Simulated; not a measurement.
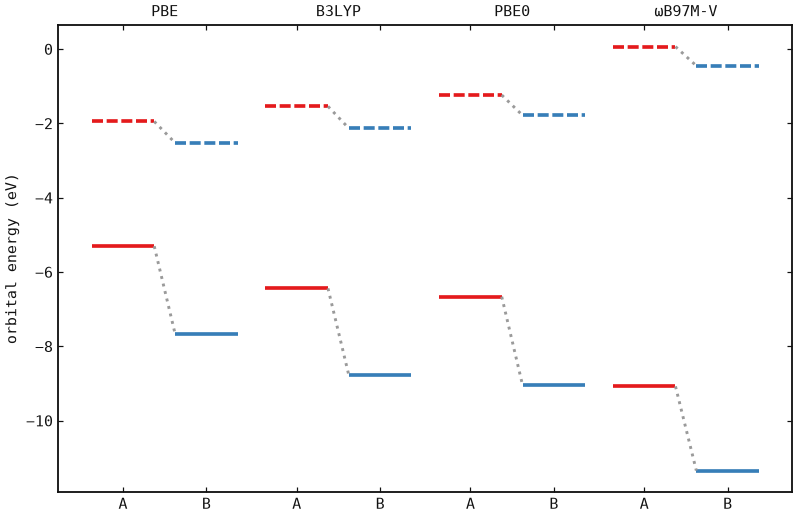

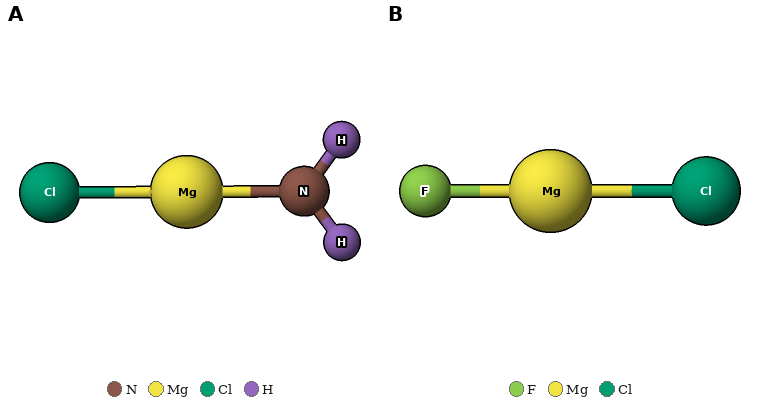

One change: A, MgNH₂Cl (SMILES [NH2][Mg][Cl]), becomes B, MgClF (SMILES [F][Mg][Cl]). NH₂ on Mg is replaced by F. HOMO (solid) and LUMO (dashed) computed in def2-TZVPP at PBE0-D4/def2-TZVP geometries, both minima by their frequencies, gas phase. Empty levels above zero depend strongly on the basis.

What does the change do to HOMO and LUMO?

PBE: the HOMO falls by 2.36 eV, the LUMO falls by 0.58 eV, and the separation goes from 3.36 to 5.14 eV. B3LYP: the HOMO falls by 2.34 eV, the LUMO falls by 0.59 eV, and the separation goes from 4.90 to 6.65 eV. PBE0: the HOMO falls by 2.38 eV, the LUMO falls by 0.55 eV, and the separation goes from 5.43 to 7.26 eV. ωB97M-V: the HOMO falls by 2.27 eV, the LUMO falls by 0.52 eV, and the separation goes from 9.14 to 10.90 eV.

Do the functionals agree on the effect?

They agree on the direction for both levels; the HOMO shift lies between −2.38 and −2.27 eV and the LUMO shift between −0.59 and −0.52 eV, while the separations themselves differ by up to 5.8 eV between functionals.
